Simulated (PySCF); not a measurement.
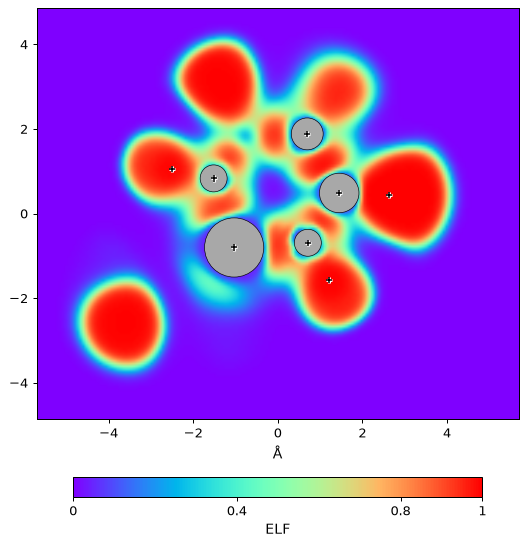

The ELF on a plane through atoms (crosses mark nuclei in the plane; grey discs cover the cores).

All numbers below come from PBE0/pcSseg-1, SCF density, gas phase, non-relativistic in PySCF 2.14.0.

Candidates:
A. C$_{4}$H$_{13}$BN$_{2}$Si
B. C$_{8}$H$_{11}$BSi (SMILES B/C1=C/C=C\C=C/[SiH2]C1=C)

Which system is this?

Candidate A: C$_{4}$H$_{13}$BN$_{2}$Si on the plane of atoms Si3, N4 and H15, which holds Si, N, B, C and H. B–N (1.39 Å): the ELF peaks at about 0.95 between the atoms; a polar covalent bond. C–B (1.59 Å): the ELF peaks at about 1 between the atoms: a shared electron pair.

Cost: of two timed runs behind this (PBE0/pcSseg-1 NMR shielding; inputs of 21 atoms), the shorter took 86 s of wall time and the longer 2.3 min, on one thread of Arm Neoverse N1. The hosts were shared, so the times are rough.
